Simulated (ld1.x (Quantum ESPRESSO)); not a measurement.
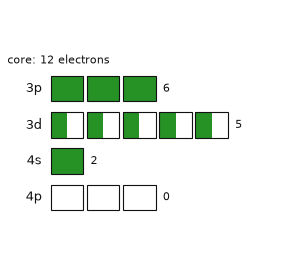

*The valence shells of the reference configuration: a box for each of the 2l + 1 orbitals, shaded by the share of the shell that is filled, with the electron count at the right.*

**Pseudopotential generation: Mn (part 1 of 2)**

- system: manganese (Mn, Z = 25), core [Ne] 3s2, reference valence 3p6 3d5 4s2 4p0, valence charge 13.
- method: RRKJ potential, PBEsol, scalar-relativistic, made with ld1.x (Quantum ESPRESSO) 7.5

## Input file
```
 &input
   title='Mn', zed=25., rel=1, dft='PBESOL', iswitch=3,
   config='[Ar] 3d5 4s2 4p0 4f-2',
   nld=4, rlderiv=2.65, eminld=-6.0, emaxld=5.0, deld=0.02
 /
 &inputp
   pseudotype=2, tm=.false., rho0=0.005, lloc=-1, rcloc=1.50,
   nlcc=.true., new_core_ps=.true., rcore=1.00,
   file_pseudopw='Mn.UPF', file_wfcaegen='ae.wfc', file_wfcncgen='nc.wfc', file_beta='beta', file_chi='chi'
 /
4
4S  1  0   2.00   0.00  2.40  2.40  0.0
3P  2  1   6.00   0.00  1.45  1.45  0.0
3D  3  2   5.00   0.00  1.55  1.55  0.0
4F  4  3  -2.00   0.15  2.42  2.42  0.0
 &test
   configts(1)='3p6 3d5 4s2 4p0'
 /
```

## Input of the test run
```
 &input
   title='Mn', zed=25., rel=1, dft='PBESOL', iswitch=2,
   config='[Ar] 3d5 4s2 4p0 4f-2'
 /
 &test
   file_pseudo='Mn.UPF', nconf=8,
   configts(1)='3p6 3d5 4s2 4p0',
   configts(2)='3p6 3d5 4s1 4p0',
   configts(3)='3p6 3d5 4s0 4p0',
   configts(4)='3p6 3d4 4s0 4p0',
   configts(5)='3p6 3d4 4s2 4p0',
   configts(6)='3p6 3d4 4s2 4p1',
   configts(7)='3p6 3d3 4s0 4p0',
   configts(8)='3p6 3d5 4s0 4p1'
 /
```

Launched with:
```bash
ld1.x < Mn.in > Mn.out
```

## Output
```
     Program LD1 v.7.5
     --------------------------- All-electron run ----------------------------

     Mn
     scalar relativistic calculation

     atomic number is 25.00
     dft =PBESOL   lsd =0 sic =0 latt =0  beta=0.20 tr2=1.0E-14
     Exchange-correlation= PBESOL
                           (   1   4  10   8   0   0   0)
     mesh =1187 r(mesh) = 100.09544 a.u. xmin = -7.00 dx = 0.01250
     1 Ry =  13.60569312 eV, c = 137.03599908

     n l     nl                  e(Ry)          e(Ha)          e(eV)
     1 0     1S 1( 2.00)      -472.0547      -236.0274     -6422.6318
     2 0     2S 1( 2.00)       -54.6174       -27.3087      -743.1073
     2 1     2P 1( 6.00)       -46.2864       -23.1432      -629.7589
     3 0     3S 1( 2.00)        -6.2947        -3.1474       -85.6441
     3 1     3P 1( 6.00)        -4.0044        -2.0022       -54.4824
     3 2     3D 1( 5.00)        -0.4993        -0.2497        -6.7940
     4 0     4S 1( 2.00)        -0.3766        -0.1883        -5.1246
     4 1     4P 1( 0.00)        -0.0990        -0.0495        -1.3473

     final scf error:  8.7E-15 reached in  28 iterations

     Etot =   -2314.330920 Ry,   -1157.165460 Ha,  -31488.076280 eV

     Ekin =    2339.588539 Ry,    1169.794269 Ha,   31831.723693 eV
     Encl =   -5527.166570 Ry,   -2763.583285 Ha,  -75200.932189 eV
     Eh   =     974.781424 Ry,     487.390712 Ha,   13262.576924 eV
     Exc  =    -101.534313 Ry,     -50.767157 Ha,   -1381.444708 eV

     normalization and overlap integrals

     s(1S/1S) =  1.000000  <r> =   0.0609  <r2> =    0.0050  r(max) =   0.0400
     s(2S/2S) =  1.000000  <r> =   0.2797  <r2> =    0.0924  r(max) =   0.2331
     s(2P/2P) =  1.000000  <r> =   0.2473  <r2> =    0.0752  r(max) =   0.1885
     s(3S/3S) =  1.000000  <r> =   0.8522  <r2> =    0.8387  r(max) =   0.7361
     s(3P/3P) =  1.000000  <r> =   0.9048  <r2> =    0.9664  r(max) =   0.7547
     s(3D/3D) =  1.000000  <r> =   1.2237  <r2> =    2.0297  r(max) =   0.7642
     s(4S/4S) =  1.000000  <r> =   3.0808  <r2> =   11.0264  r(max) =   2.5058
     s(4P/4P) =  1.000000  <r> =   4.4782  <r2> =   24.1204  r(max) =   3.3825

     ------------------------ End of All-electron run ------------------------

     --------------------- Generating NC pseudopotential ---------------------

      Generating local potential from pseudized AE potential:
      Matching radius rcloc =   1.5000

      Local pseudo, rcloc= 1.501 Estimated cut-off energy=    11.02 Ry

      Computing core charge for nlcc:

       r > 1.01 : true rho core
      Core charge pseudized with two Bessel functions
      Integrated core pseudo-charge :   2.84

      Wfc   4S  rcut= 2.414  Estimated cut-off energy=        7.53 Ry
      Using 4 Bessel functions for this wfc, rho(0) = 0.005
      This function has    0 nodes for 0 < r <    2.414

      Wfc   3P  rcut= 1.464  Estimated cut-off energy=       85.33 Ry
      This function has    0 nodes for 0 < r <    1.464

      Wfc   3D  rcut= 1.539  Estimated cut-off energy=       98.83 Ry
      This function has    0 nodes for 0 < r <    1.539

      Wfc   4F  rcut= 2.414  Estimated cut-off energy=       47.83 Ry
      This function has    0 nodes for 0 < r <    2.414

     ------------------- End of pseudopotential generation -------------------

     --------------------------- All-electron run ----------------------------

     Mn
     scalar relativistic calculation

     atomic number is 25.00
     dft =PBESOL   lsd =0 sic =0 latt =0  beta=0.20 tr2=1.0E-14
     Exchange-correlation= PBESOL
                           (   1   4  10   8   0   0   0)
     mesh =1187 r(mesh) = 100.09544 a.u. xmin = -7.00 dx = 0.01250
     1 Ry =  13.60569312 eV, c = 137.03599908

     n l     nl                  e(Ry)          e(Ha)          e(eV)
     1 0     1S 1( 2.00)      -472.0547      -236.0274     -6422.6318
     2 0     2S 1( 2.00)       -54.6174       -27.3087      -743.1073
     2 1     2P 1( 6.00)       -46.2864       -23.1432      -629.7589
     3 0     3S 1( 2.00)        -6.2947        -3.1474       -85.6441
     3 1     3P 1( 6.00)        -4.0044        -2.0022       -54.4824
     3 2     3D 1( 5.00)        -0.4993        -0.2497        -6.7940
     4 0     4S 1( 2.00)        -0.3766        -0.1883        -5.1246
     4 1     4P 1( 0.00)        -0.0990        -0.0495        -1.3473

     final scf error:  8.7E-15 reached in  28 iterations

     Etot =   -2314.330920 Ry,   -1157.165460 Ha,  -31488.076280 eV

     Ekin =    2339.588539 Ry,    1169.794269 Ha,   31831.723693 eV
     Encl =   -5527.166570 Ry,   -2763.583285 Ha,  -75200.932189 eV
     Eh   =     974.781424 Ry,     487.390712 Ha,   13262.576924 eV
     Exc  =    -101.534313 Ry,     -50.767157 Ha,   -1381.444708 eV

     normalization and overlap integrals

     s(1S/1S) =  1.000000  <r> =   0.0609  <r2> =    0.0050  r(max) =   0.0400
     s(2S/2S) =  1.000000  <r> =   0.2797  <r2> =    0.0924  r(max) =   0.2331
     s(2P/2P) =  1.000000  <r> =   0.2473  <r2> =    0.0752  r(max) =   0.1885
     s(3S/3S) =  1.000000  <r> =   0.8522  <r2> =    0.8387  r(max) =   0.7361
     s(3P/3P) =  1.000000  <r> =   0.9048  <r2> =    0.9664  r(max) =   0.7547
     s(3D/3D) =  1.000000  <r> =   1.2237  <r2> =    2.0297  r(max) =   0.7642
     s(4S/4S) =  1.000000  <r> =   3.0808  <r2> =   11.0264  r(max) =   2.5058
     s(4P/4P) =  1.000000  <r> =   4.4782  <r2> =   24.1204  r(max) =   3.3825

     ------------------------ End of All-electron run ------------------------

     Computing logarithmic derivative in   2.65089
     Computing logarithmic derivative in   2.65089
     Computing the partial wave expansion
     R is outside the sphere for l=    0 j= 0.00
     R is outside the sphere for l=    1 j= 0.00
     R is outside the sphere for l=    2 j= 0.00
     R is outside the sphere for l=    3 j= 0.00

     ---------------------- Testing the pseudopotential ----------------------

     Mn
     scalar relativistic calculation

     atomic number is 25.00   valence charge is 13.00
     dft =PBESOL   lsd =0 sic =0 latt =0  beta=0.20 tr2=1.0E-14
     mesh =1187 r(mesh) = 100.09544 xmin = -7.00 dx = 0.01250

     n l     nl             e AE (Ry)        e PS (Ry)    De AE-PS (Ry)
     2 1     3P   1( 6.00)       -4.00438       -4.00438       -0.00000
     3 2     3D   1( 5.00)       -0.49935       -0.49935        0.00000
     1 0     4S   1( 2.00)       -0.37665       -0.37665        0.00000
     3 1     4P   1( 0.00)       -0.09902       -0.09714       -0.00188

     eps = 7.5E-16  iter =  4

     Etot =   -2314.330920 Ry,   -1157.165460 Ha,  -31488.076280 eV
     Etotps =  -149.041077 Ry,     -74.520538 Ha,   -2027.807154 eV

     Ekin =      87.652792 Ry,      43.826396 Ha,    1192.576994 eV
     Encl =    -301.118354 Ry,    -150.559177 Ha,   -4096.923916 eV
     Ehrt =     121.934011 Ry,      60.967006 Ha,    1658.996738 eV
     Ecxc =     -24.016262 Ry,     -12.008131 Ha,    -326.757897 eV
     (Ecc =      -3.798683 Ry,      -1.899341 Ha,     -51.683715 eV)
     Epseu=     -33.493264 Ry,     -16.746632 Ha,    -455.699073 eV

     ---------------------- End of pseudopotential test ----------------------
```

## Output of the test run (extracts)
```
     ---------------------- Testing the pseudopotential ----------------------

     Mn
     scalar relativistic calculation

     atomic number is 25.00   valence charge is 13.00
     dft =PBESOL   lsd =0 sic =0 latt =0  beta=0.20 tr2=1.0E-14
     mesh =1187 r(mesh) = 100.09544 xmin = -7.00 dx = 0.01250

     n l     nl             e AE (Ry)        e PS (Ry)    De AE-PS (Ry)
     2 1     3P   1( 6.00)       -4.00438       -4.00438       -0.00000
     3 2     3D   1( 5.00)       -0.49935       -0.49935        0.00000
     1 0     4S   1( 2.00)       -0.37665       -0.37665        0.00000
     3 1     4P   1( 0.00)       -0.09902       -0.09714       -0.00188

     eps = 2.4E-15  iter = 18

     Etot =   -2314.330920 Ry,   -1157.165460 Ha,  -31488.076280 eV
     Etotps =  -149.041076 Ry,     -74.520538 Ha,   -2027.807147 eV

     Ekin =      87.652793 Ry,      43.826396 Ha,    1192.576996 eV
     Encl =    -301.118354 Ry,    -150.559177 Ha,   -4096.923912 eV
     Ehrt =     121.934011 Ry,      60.967006 Ha,    1658.996735 eV
     Ecxc =     -24.016262 Ry,     -12.008131 Ha,    -326.757896 eV
     (Ecc =      -3.798683 Ry,      -1.899341 Ha,     -51.683715 eV)
     Epseu=     -33.493264 Ry,     -16.746632 Ha,    -455.699071 eV

     ---------------------- End of pseudopotential test ----------------------

     ---------------------- Testing the pseudopotential ----------------------

     Mn
     scalar relativistic calculation

     atomic number is 25.00   valence charge is 13.00
     dft =PBESOL   lsd =0 sic =0 latt =0  beta=0.20 tr2=1.0E-14
     mesh =1187 r(mesh) = 100.09544 xmin = -7.00 dx = 0.01250

     n l     nl             e AE (Ry)        e PS (Ry)    De AE-PS (Ry)
     2 1     3P   1( 6.00)       -4.61021       -4.60544       -0.00478
     3 2     3D   1( 5.00)       -1.09763       -1.09579       -0.00184
     1 0     4S   1( 1.00)       -0.87298       -0.87380        0.00082
     3 1     4P   1( 0.00)       -0.52585       -0.52219       -0.00366

     eps = 3.2E-15  iter = 15

     Etot =   -2313.711153 Ry,   -1156.855577 Ha,  -31479.643927 eV
     Etotps =  -148.420915 Ry,     -74.210458 Ha,   -2019.369425 eV
     dEtot_ae =       0.619766 Ry
     dEtot_ps =       0.620161 Ry,   Delta E=      -0.000395 Ry

     Ekin =      88.236929 Ry,      44.118465 Ha,    1200.524579 eV
     Encl =    -293.391023 Ry,    -146.695511 Ha,   -3991.788219 eV
     Ehrt =     114.489955 Ry,      57.244978 Ha,    1557.715193 eV
     Ecxc =     -23.681922 Ry,     -11.840961 Ha,    -322.208964 eV
     (Ecc =      -3.798683 Ry,      -1.899341 Ha,     -51.683715 eV)
     Epseu=     -34.074855 Ry,     -17.037427 Ha,    -463.612014 eV

     ---------------------- End of pseudopotential test ----------------------

     ---------------------- Testing the pseudopotential ----------------------

     Mn
     scalar relativistic calculation

     atomic number is 25.00   valence charge is 13.00
     dft =PBESOL   lsd =0 sic =0 latt =0  beta=0.20 tr2=1.0E-14
     mesh =1187 r(mesh) = 100.09544 xmin = -7.00 dx = 0.01250

     n l     nl             e AE (Ry)        e PS (Ry)    De AE-PS (Ry)
     2 1     3P   1( 6.00)       -5.31193       -5.29834       -0.01359  !
     3 2     3D   1( 5.00)       -1.78459       -1.77875       -0.00584  !
     1 0     4S   1( 0.00)       -1.41309       -1.41557        0.00248
     3 1     4P   1( 0.00)       -1.00490       -0.99947       -0.00543  !

     eps = 1.5E-16  iter = 14

     Etot =   -2312.571083 Ry,   -1156.285542 Ha,  -31464.132484 eV
     Etotps =  -147.279153 Ry,     -73.639577 Ha,   -2003.834960 eV
     dEtot_ae =       1.759837 Ry
     dEtot_ps =       1.761923 Ry,   Delta E=      -0.002087 Ry

     Ekin =      89.000344 Ry,      44.500172 Ha,    1210.911365 eV
     Encl =    -284.484614 Ry,    -142.242307 Ha,   -3870.610363 eV
     Ehrt =     106.537545 Ry,      53.268772 Ha,    1449.517138 eV
     Ecxc =     -23.357361 Ry,     -11.678681 Ha,    -317.793092 eV
     (Ecc =      -3.798683 Ry,      -1.899341 Ha,     -51.683715 eV)
     Epseu=     -34.975066 Ry,     -17.487533 Ha,    -475.860008 eV

     ---------------------- End of pseudopotential test ----------------------

     ---------------------- Testing the pseudopotential ----------------------

     Mn
     scalar relativistic calculation

     atomic number is 25.00   valence charge is 13.00
     dft =PBESOL   lsd =0 sic =0 latt =0  beta=0.20 tr2=1.0E-14
     mesh =1187 r(mesh) = 100.09544 xmin = -7.00 dx = 0.01250

     n l     nl             e AE (Ry)        e PS (Ry)    De AE-PS (Ry)
     2 1     3P   1( 6.00)       -6.62501       -6.61882       -0.00619  !
     3 2     3D   1( 4.00)       -3.02539       -3.01495       -0.01044  !
     1 0     4S   1( 0.00)       -2.19616       -2.22639        0.03023  !
     3 1     4P   1( 0.00)       -1.70098       -1.69169       -0.00929  !

     eps = 3.9E-15  iter = 10

     Etot =   -2310.183860 Ry,   -1155.091930 Ha,  -31431.652658 eV
     Etotps =  -144.899251 Ry,     -72.449626 Ha,   -1971.454746 eV
     dEtot_ae =       4.147060 Ry
     dEtot_ps =       4.141825 Ry,   Delta E=       0.005235 Ry

     Ekin =      84.379478 Ry,      42.189739 Ha,    1148.041286 eV
     Encl =    -266.452309 Ry,    -133.226155 Ha,   -3625.268353 eV
     Ehrt =      92.734913 Ry,      46.367457 Ha,    1261.722770 eV
     Ecxc =     -22.142083 Ry,     -11.071042 Ha,    -301.258391 eV
     (Ecc =      -3.798683 Ry,      -1.899341 Ha,     -51.683715 eV)
     Epseu=     -33.419250 Ry,     -16.709625 Ha,    -454.692058 eV

     ---------------------- End of pseudopotential test ----------------------
```

(Continued in part 2.) Outcome of the run: generated, with a ghost state.

Timing: the calculation behind this took 1.2 s on one thread (processor not recorded).
